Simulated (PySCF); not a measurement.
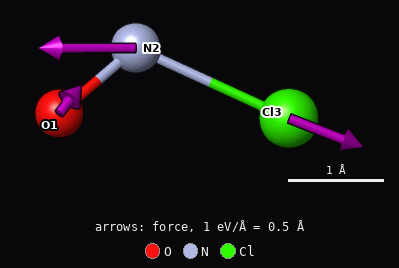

Starting geometry of NOCl with the computed forces as purple arrows. The picture is a ball-and-stick view, seen at a tilt.

The start comes from GFN2-xTB. Its atoms were then displaced at random by about 0.01 Å.

The calculation used PySCF 2.14.0, density-fitted response routines, PBE0-D3(BJ)/def2-SVP geometry optimisation, gas phase. 

> Is this structure relaxed? If not, where do the atoms go?

It isn't relaxed: the largest force vector, on N2, is 2.15 eV/Å. The final displacements follow the starting forces only in part (cosine between the two patterns 0.83). The largest move after the best rigid fit is that of Cl3, 0.11 Å. Largest moves by element: Cl 0.11 Å, N 0.07 Å, O 0.04 Å. Some distances before and after: N2–Cl3 1.778 → 1.961 Å, O1–N2 1.159 → 1.130 Å. The energy falls by 0.156 eV in 4 geometry steps. Cost: 4.6 s on 1 thread of Intel(R) Xeon(R) Platinum 8488C, on a shared host.
